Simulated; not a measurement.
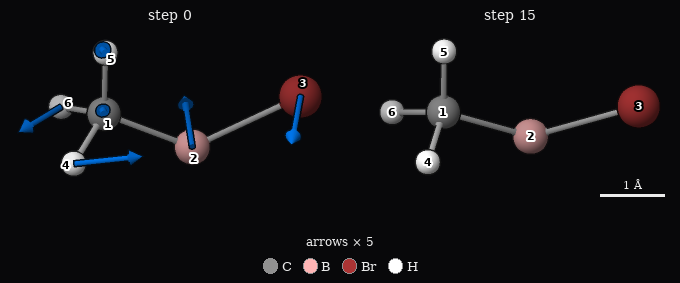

The structure of CH$_{3}$BBr (multiplicity 2) before (left) and after (right) a relaxation, at one scale. The blue arrows give the displacements, 5 times their true length.

A ball-and-stick model, seen at a tilt.

The start comes from PBE-D4/def2-SVP.

The calculation used an electronic-structure code, UKS PBE0-D4/def2-TZVP. Set-up: force threshold 0.005 eV/Å; at most 150 steps.

Summarise the run.

The energy falls by 0.020 eV in 13 accepted moves (15 points after the start). The largest force component goes from 0.48 to 0.0011 eV/Å. The line search rejected the trial steps at points 6, 9 of the run, counted from 0. The forces were under the threshold at step 3 (counted from 0), but the run went on from there. The largest moves after the best rigid fit, 0.25 Å, are those of B2 and Br3. Largest moves by element: Br 0.25 Å, B 0.25 Å, H 0.23 Å, C 0.06 Å. Among the contacts that change: C1–H5 1.111 → 1.094 Å, C1–H4 1.113 → 1.099 Å, C1–B2 1.553 → 1.542 Å, B2–Br3 1.900 → 1.890 Å. Bond angles that change, for instance: B2–C1–H6 109.3° → 112.9°, B2–C1–H4 108.8° → 106.3°. Among other motions, groups turn about C1–B2 by about 30°.

The PBE0-D4/def2-TZVP relaxation behind this (6 atoms in its input) needed 61 s of wall time on 2 threads (processor not recorded). The program was a development build.
